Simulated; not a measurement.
**CH6OSi···H2S: density, localisation and related maps**

```xyz
12

Si   -0.1603   -0.2670   -0.4272
S     0.1916   -3.2948    1.1713
O    -0.3689    1.1475   -1.2466
C     0.1734    2.3611   -0.7885
H     1.2919   -0.5705   -0.3010
H    -0.8654   -1.2935   -1.2244
H     0.6120   -2.7132    2.3048
H    -0.7424   -0.1469    0.9394
H    -1.0824   -3.3193    1.5914
H     1.2674    2.3146   -0.7206
H    -0.0938    3.1481   -1.4961
H    -0.2231    2.6341    0.1974
```

The product side of a reaction path; geometry: PBE0-D4/def2-TZVP.

Computed with RKS PBE0-D4/def2-TZVPP.

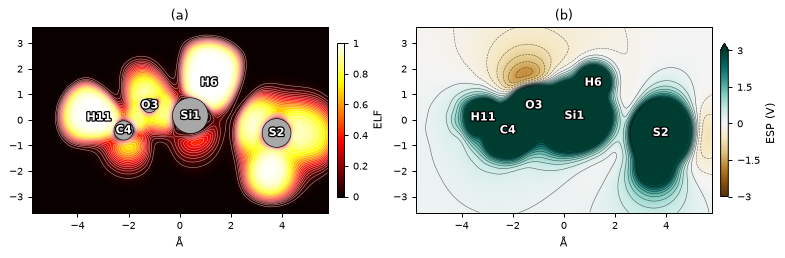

Figure 1. (a) electron localisation function; (b) molecular electrostatic potential on the plane of atoms O3, C4 and H11. Grey discs cover the atomic cores in the ELF map.

> What do the fields say about this system?

- The plane passes through Si, S, O, C and H nuclei.
- Si1···S2 (3.44 Å): the ELF peaks at about 0.95 in the valence shell of S, 0.9 Å from its nucleus, and is about 0.10 at the midpoint.
- C–O (1.41 Å): the ELF peaks at about 0.85 between the atoms, as expected for a shared but strongly polarised pair.
- Si–O (1.65 Å): the ELF peaks at about 0.85 between the atoms; a polar covalent bond.
- C–H (1.09 Å): the ELF climbs to about 1 towards the hydrogen, as it does in any bond to H; an ordinary covalent bond to hydrogen.
- Si–H (1.48 Å): the ELF climbs to about 1 towards the hydrogen.
- The ELF also peaks beside S2 and O3, away from the bonds: lone-pair regions.
- Outside the dense part of the complex the potential is most negative (−1.7 V) near O3.

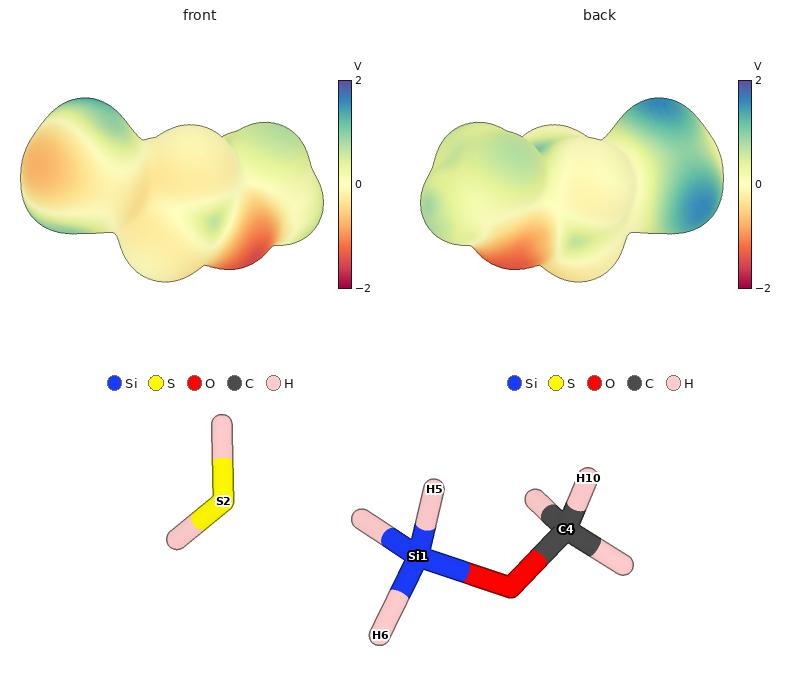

Figure 2. The electrostatic potential painted on the density surface at 0.002 e/bohr³, seen from the front and from behind; the colour scale runs from red (negative) to blue (positive). The bare structure is drawn below in the same view.

> Where is the surface potential most negative and most positive?

The most negative region (about −1.4 V) lies over O3, the most positive (about +1.6 V) over H7 and H9. O3 is a likely acceptor of a hydrogen bond.

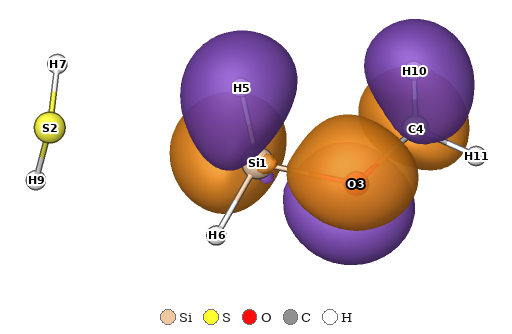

Figure 3. The HOMO−1 at ±0.08 Å⁻³ᐟ² (orange and purple are the two phases), seen at a tilt.

> Where does this orbital lie, and at what energy?

By Hirshfeld shares it lies mainly on O3 (about 50 %), Si1 (about 15 %), C4 (about 10 %), H5 (about 10 %) and H8 (about 10 %). Its energy is −7.96 eV.

Time and hardware: a run of the PBE0-D4/def2-TZVPP calculation behind this (12 atoms in its input) took 3.5 s of wall time on 4 threads of Arm Neoverse V1. Launch command: `dft run in.yaml --threads 4 --pin off --events-out ev --progress --plain --max-ram 9574MiB`. The host was shared, so the time is rough. The program was a development build.
